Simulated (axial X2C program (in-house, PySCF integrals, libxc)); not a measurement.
**Relativistic diatomic calculation for BiSe⁺**

- system: BiSe⁺. The reference is closed-shell BiSe⁺; the roots are vertical excitation energies. The distance is the PBE0 minimum at charge 1.
- method: EOM-EE-CCSD, two-component X2C with atomic mean-field Coulomb and Gaunt terms, Bi dyall-acv3z, Se dyall-acv3z (cores contracted) (axial X2C program (in-house, PySCF integrals, libxc))

## Key numbers

| quantity | value |
| --- | --- |
| outcome | converged |
| HF energy of the reference BiSe⁺ | −23964.01848 hartree |
| MP2 energy of the reference BiSe⁺ | −23964.24771 hartree |
| CCSD energy of the reference BiSe⁺ (with the MP2 share of the virtual spinors left out of the coupled-cluster step) | −23964.26961 hartree |
| CCSD(T) energy of the reference BiSe⁺ | −23964.28289 hartree |
| T1 diagnostic (spinor form; for a closed shell √2 times the usual value) | 0.062 |
| hardware | 1 thread of Arm Neoverse V2, 24 GiB of memory available, shared host |
| wall time | 19 s |
| peak memory | 0.74 GiB |

## The input
```
{"zs": [83, 34], "q": 1, "bas": ["dyall-acv3z", "dyall-acv3z"], "r0": 2.48, "eom": "ee", "thr": -1.0, "nmax": 88}
```

The line is the task of a batch: nuclear charges, charge, bases, a first guess of the distance and further settings. This report covers the levels named above. The log is that of the reference distance 2.359 Å.

Launched within a batch (the task file carries these settings):
```bash
python <driver script> task.json out
```

## Log
```
two-component X2C + atomic mean field  HF
basis functions 289  fitting functions 1570  grid points 5803
iter        total energy     max residual
   1     -23963.968074951     1.08e+00
   2     -23964.015755003     1.35e-02
   3     -23964.017417015     3.78e-02
   4     -23964.018027638     1.09e-02
   5     -23964.018291465     6.21e-03
   6     -23964.018436721     9.74e-03
   7     -23964.018464541     1.73e-03
   8     -23964.018472909     1.25e-03
   9     -23964.018476039     1.23e-03
  10     -23964.018477168     3.30e-04
  11     -23964.018477515     1.61e-04
  12     -23964.018477593     1.33e-04
  13     -23964.018477610     2.71e-05
  14     -23964.018477612     9.14e-06
  15     -23964.018477612     6.02e-06
  16     -23964.018477612     8.05e-07
converged
one-electron -34036.26415067  Coulomb 9945.50806805  exact exchange -484.31612773  xc functional 0.00000000  nuclear repulsion 633.03861349  atomic mean-field constant -21.98488075
correlated 10  virtual 328  natural virtual 88  E(MP2) -0.229229494  MP2 remainder -0.026882362
iter   CCSD correlation   residual
   1     -0.211070060   1.59e-01
   2     -0.219095369   7.91e-02
   3     -0.223260702   4.19e-02
   4     -0.223798285   1.92e-02
   5     -0.224125056   9.19e-03
   6     -0.224210190   3.69e-03
   7     -0.224237206   1.29e-03
   8     -0.224248813   4.62e-04
   9     -0.224244949   2.11e-04
  10     -0.224247039   1.14e-04
  11     -0.224245589   5.62e-05
  12     -0.224246222   2.98e-05
  13     -0.224246132   1.41e-05
  14     -0.224246061   6.04e-06
  15     -0.224246117   2.60e-06
  16     -0.224246132   1.01e-06
(T) -0.013288729344866393  T1 0.0625  D1 0.1083  max T2 0.120
EOM-EE-CCSD roots
2*Omega      energy/Eh   energy/eV  one-particle weight
    0       0.07046417      1.9174      0.952
    0       0.09988245      2.7179      0.931
    0       0.11059450      3.0094      0.922
    0       0.12202255      3.3204      0.912
    0       0.12203879      3.3208      0.927
    2       0.05889337      1.6026      0.946
    2       0.08077823      2.1981      0.951
    2       0.12157867      3.3083      0.936
    2       0.12794960      3.4817      0.926
    4       0.07391759      2.0114      0.928
    4       0.13180266      3.5865      0.900
    4       0.15878462      4.3207      0.942
    6       0.11169906      3.0395      0.907
```

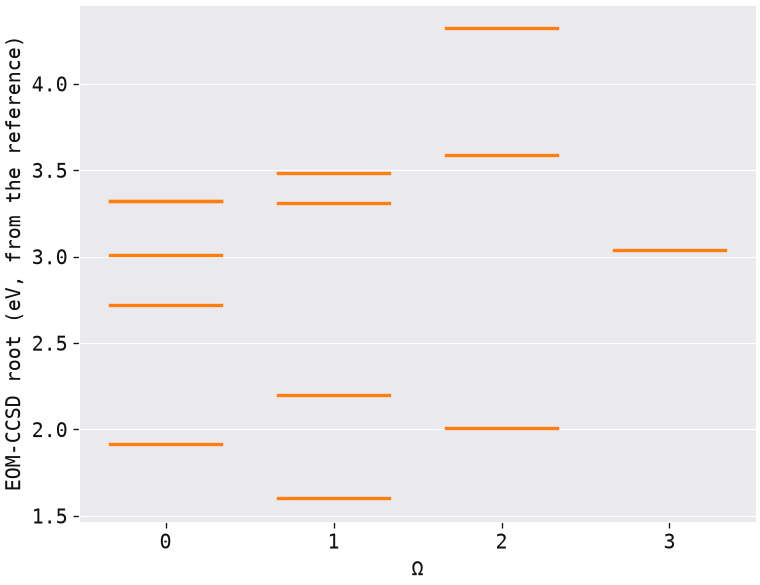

Figure 1. EOM-CCSD roots by Ω at 2.36 Å. The lowest has Ω = 1 and lies at 1.603 eV, with one-particle weight 0.95.
